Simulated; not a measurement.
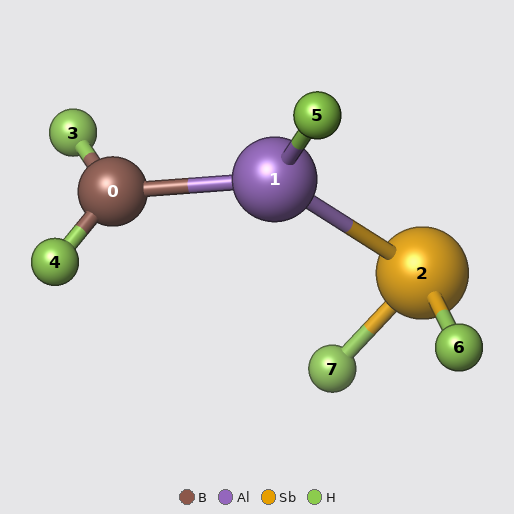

The structure as it stands in the input. Atoms are numbered from 0, in the order of the input.

Input file:

```yaml
crystal:
  periodic: [false, false, false]
  atoms:
    - {symbol: B, position_ang: [-1.089747, 1.104861, -1.004426]}
    - {symbol: Al, position_ang: [0.739980, 0.542541, -0.133817]}
    - {symbol: Sb, position_ang: [1.070509, -2.012502, 0.535087]}
    - {symbol: H, position_ang: [-1.318519, 0.970638, -2.174868]}
    - {symbol: H, position_ang: [-2.010905, 1.510912, -0.351685]}
    - {symbol: H, position_ang: [1.977238, 1.512080, 0.122296]}
    - {symbol: H, position_ang: [1.330347, -1.490660, 2.143414]}
    - {symbol: H, position_ang: [-0.606802, -2.194972, 0.808200]}
basis:
  gaussian: {orbitals: def2-SVP}
hamiltonian: {xc: {name: r2SCAN}}
md: {timestep: 0.5 fs, n_steps: 20, ensemble: nve, temperature: 700, initial_velocities: maxwell_boltzmann, seed: 675}
```

Command:

```sh
dft run in.yaml --threads 2 --pin off --events-out ev --progress --plain --max-ram 4352MiB
```

Result (its end):

```
mean field -13888.85787152 eV, -510.4061125722 hartree, gradient 9.0e-6 eV, S^2 0.000000; 0 other end points of the search recorded, 0 dependent functions left out
the calculation of the forces begins
reference -13888.85788342 eV, -510.4061130096 hartree; 23, 23 occupied and 60, 60 virtual orbitals, 953 factors
md step    19: t =     9.50 fs  T =   360.3 K  F+E_penalty+E_count = -13888.85787152 eV  E_kin = 0.279454 eV  conserved = -13888.57841773 eV  (28 SCF iters)
these checks for a lower state are left out or cut short: starts, cluster_reference, orbital_swaps, neighbouring_geometries, increment
953 factors; their error is unknown
mean field -13888.79963742 eV, -510.4039725086 hartree, gradient 9.4e-6 eV, S^2 0.000000; 0 other end points of the search recorded, 0 dependent functions left out
the calculation of the forces begins
reference -13888.79964933 eV, -510.4039729464 hartree; 23, 23 occupied and 60, 60 virtual orbitals, 953 factors
953 factors; their error is unknown
mean field -13888.79963742 eV, -510.4039725086 hartree, gradient 9.4e-6 eV, S^2 0.000000; 1 other end points of the search recorded, 0 dependent functions left out
the calculation of the forces begins
reference -13888.79964933 eV, -510.4039729464 hartree; 23, 23 occupied and 60, 60 virtual orbitals, 953 factors
md step    20: t =    10.00 fs  T =   286.1 K  F+E_penalty+E_count = -13888.79963742 eV  E_kin = 0.221869 eV  conserved = -13888.57776873 eV  (26 SCF iters)
Total energy: -13888.79964933 eV, -510.4039729464 hartree
Atom 0 at    -1.192208     1.205809    -1.066974 Å, force     2.580300    -0.965789     0.943610 eV/Å
Atom 1 at     0.761880     0.520347    -0.127948 Å, force    -0.965731     0.957251    -0.612169 eV/Å
Atom 2 at     1.078067    -2.019449     0.539097 Å, force    -0.628659     0.022130     1.087974 eV/Å
Atom 3 at    -1.486832     1.119691    -2.178825 Å, force    -0.223057    -0.134285    -1.513428 eV/Å
Atom 4 at    -2.015479     1.606941    -0.379854 Å, force    -1.279993     0.681421     1.151984 eV/Å
Atom 5 at     1.953725     1.616479     0.132563 Å, force    -0.271848    -0.449719    -0.027893 eV/Å
Atom 6 at     1.194237    -1.409704     2.228407 Å, force     0.002896    -0.314142    -0.838736 eV/Å
Atom 7 at    -0.674622    -2.274789     0.774347 Å, force     0.786092     0.203133    -0.191342 eV/Å
Dipole moment:    -0.013629     0.016191    -0.084880 e Å
```

Self-consistency was reached.

Time and hardware: the run behind this (8 atoms in its input) needed 54 s (wall time) on 2 threads of Arm Neoverse V1. The host was shared, and the program was a development build.
